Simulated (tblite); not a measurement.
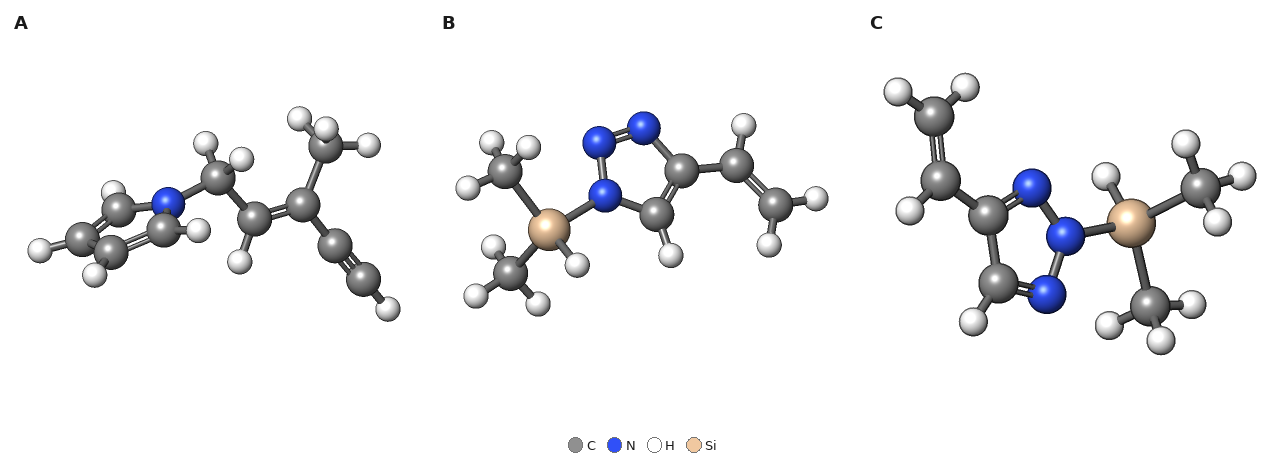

Simulated data, not a measurement (program: tblite).

> Which panel belongs to which SMILES?
(1) C#C/C(C)=C/Cn1cccc1
(2) C=Cc1cnn([SiH](C)C)n1
(3) C=Cc1cn([SiH](C)C)nn1

A is (1), B is (3), C is (2).

Time and hardware: 3 timed runs behind this (inputs of 21 to 22 atoms) took 0.87 to 1.1 s of wall time each, on one thread of Arm Neoverse V1 or Arm Neoverse V2. The hosts were shared with other jobs, which can slow a run.
